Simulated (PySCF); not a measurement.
C₇H₁₀NPSi (SMILES [SiH3]N=P12C=CC(C=C1)C=C2)

Input

```
{"job": {"kind": "uv", "xc": "wB97X-D", "basis": "def2-SVPD", "ip": true}, "charge": 0, "multiplicity": 1}
Si     3.528029     0.275257    -0.147540
N      1.949341     0.890173    -0.031164
P      0.490202     0.377406     0.003646
C     -0.213525    -0.636508    -1.355414
C     -1.506013    -0.913064    -1.184121
C     -2.189700    -0.375907     0.076030
C     -2.042146     1.149048     0.079107
C     -0.809568     1.654030     0.046731
C     -1.436391    -0.924371     1.291081
C     -0.136217    -0.649179     1.391062
H      3.752549    -0.554643    -1.384035
H      3.911211    -0.605056     1.011966
H      4.518507     1.395491    -0.188944
H      0.393932    -0.951544    -2.206251
H     -2.098562    -1.498157    -1.893616
H     -3.245890    -0.666991     0.104312
H     -2.946301     1.763493     0.107878
H     -0.548765     2.714008     0.044700
H     -1.988717    -1.514556     2.028240
H      0.519141    -0.969802     2.203498
```

Run with:

```sh
OMP_NUM_THREADS=1 python probes_run.py task.json out
```

Geometry: PBE0-D3(BJ)/def2-SVP.

The calculation used wB97X-D/def2-SVPD, SCF density, gas phase (PySCF).

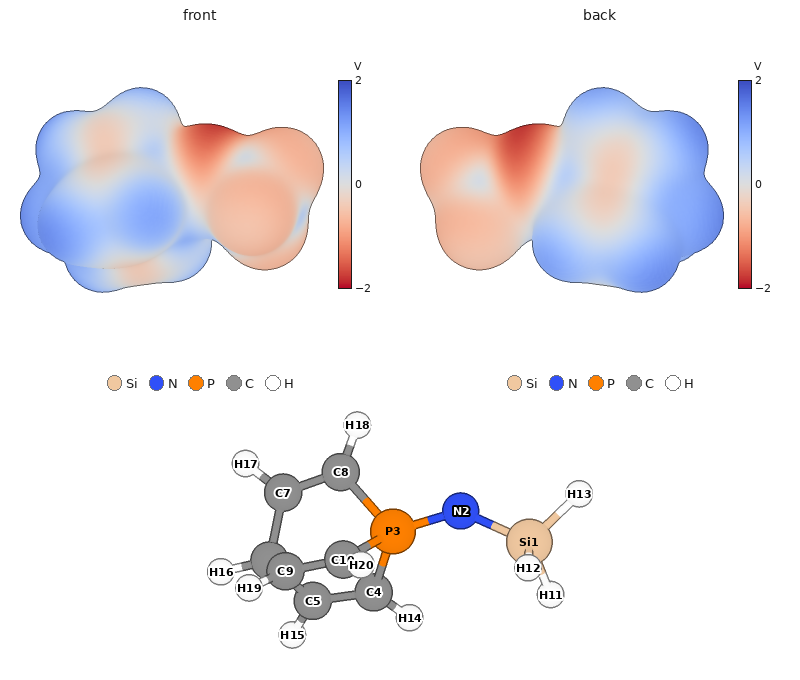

Figure 1. The electrostatic potential painted on the density surface at 0.002 e/bohr³, seen from the front and from behind; the colour scale runs from red (negative) to blue (positive). The bare structure is drawn below in the same view.

Question: Which sites attract a positive test charge, and which a negative one?

Answer: A positive charge is drawn to the negative regions and a negative charge to the positive ones. The most negative region (about −1.7 V) lies over N2, the most positive (about +1.3 V) over H15, H16, H17 and H19. N2 is a likely acceptor of a hydrogen bond.

Question: How polar is the molecule by this calculation?

Answer: Its dipole moment is 5.75 D.

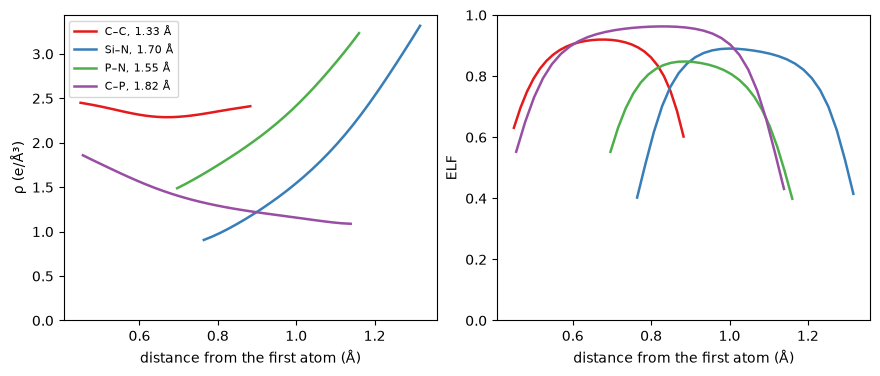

Figure 2. Total electron density and ELF along straight lines between neighbouring atoms. The curves leave out the atomic cores.

Question: What can be read from the curves?

Answer: C–C (1.33 Å): the density is about 2.3 e/Å³ at the midpoint; the ELF peaks at about 0.90 between the atoms: a short, multiple covalent bond.
Si–N (1.70 Å): ρ is about 1.1 e/Å³ halfway; the ELF peaks at about 0.90 between the atoms, as expected for a shared but strongly polarised pair.
P–N (1.55 Å): ρ at the midpoint is about 1.7 e/Å³; the ELF peaks at about 0.85 between the atoms; a polar covalent bond.
C–P (1.82 Å): the density is about 1.2 e/Å³ at the midpoint; the ELF peaks at about 0.95 between the atoms (a shared electron pair).

Cost: the TDDFT wB97X-D/def2-SVPD run behind this (20 atoms in its input) took 8.6 min of wall time on one thread of Intel Xeon Platinum 8375C, with a peak memory of 1.4 GiB. The host was shared, so the time is rough.
